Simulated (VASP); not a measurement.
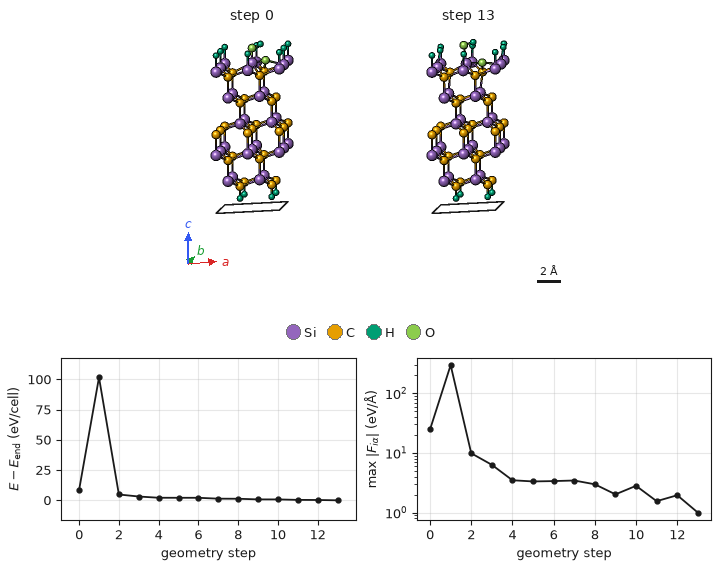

First and last geometry of a relaxation of a slab of composition Si$_{10}$H$_{4}$C$_{10}$O, with the history of the run. The picture is a ball-and-stick view of the cell of the calculation, outlined in the plane, without the vacuum (origin shifted), seen from a free direction.

The run lets the atoms move in a fixed cell. 12 atoms are held fixed.

Computed with Kohn-Sham DFT of a periodic cell, PBE, VASP PAW PBE potentials, recommended in VASP 6.6.1.

The input:
```
PREC = Accurate
ENCUT = 450
EDIFF = 1E-6
ISMEAR = 0
SIGMA = 0.03
LREAL = False
LASPH = True
NELM = 100
ALGO = Normal
ISIF = 2
LWAVE = False
LCHARG = False
GGA = PE
IBRION = 2
NSW = 40
EDIFFG = -0.01
```

Launched with:
```bash
cat potpaw_PBE.64/Si/POTCAR potpaw_PBE.64/C/POTCAR potpaw_PBE.64/H/POTCAR potpaw_PBE.64/O/POTCAR > POTCAR
mpirun -np 4 vasp_std > vasp.out
```

**What do the curves and the structures tell?**

The run was cut off at its time limit before the relaxation converged, so the last structure is only a point on the way. Over 13 geometry steps the energy falls by 8.686 eV per cell of the calculation. Largest force component: 25 eV/Å at the start, 1 eV/Å at the end. An O atom moves most: 0.48 Å at 55° to the normal (+c side). By element the largest moves are O 0.48 Å, H 0.39 Å, C 0.36 Å, Si 0.30 Å. The cell doesn't change. Some distances before and after: O–O 1.774 → 2.445 Å, C–Si 2.007 → 2.629 Å, Si–Si 3.096 → 3.453 Å, Si–Si 3.096 → 2.739 Å. Among the angles between lasting bonds that change: C–Si–O 144.0° → 122.9°, Si–O–C 93.6° → 113.6°, Si–C–O 141.6° → 121.9°. At step 1 the optimiser overshot: the energy rose above the start, and later steps came back.

```csv
step,"E − E(0), meV/atom","largest force component, eV/Å"
0,0.00,24.7924
1,1859.90,296.9928
2,-77.46,9.8697
3,-110.98,6.3221
4,-131.44,3.4827
5,-131.95,3.3270
6,-132.06,3.3725
7,-146.64,3.4500
8,-147.84,2.9795
9,-158.66,2.0209
10,-158.98,2.8094
11,-166.57,1.5532
12,-168.39,1.9536
13,-173.73,0.9989
```

Time and hardware: the PBE relaxation behind this (50 atoms in its input) was stopped at its time limit after 2.5 h of wall time on 4 MPI ranks of Intel Xeon Platinum 8488C (Sapphire Rapids). The host was shared with other jobs.
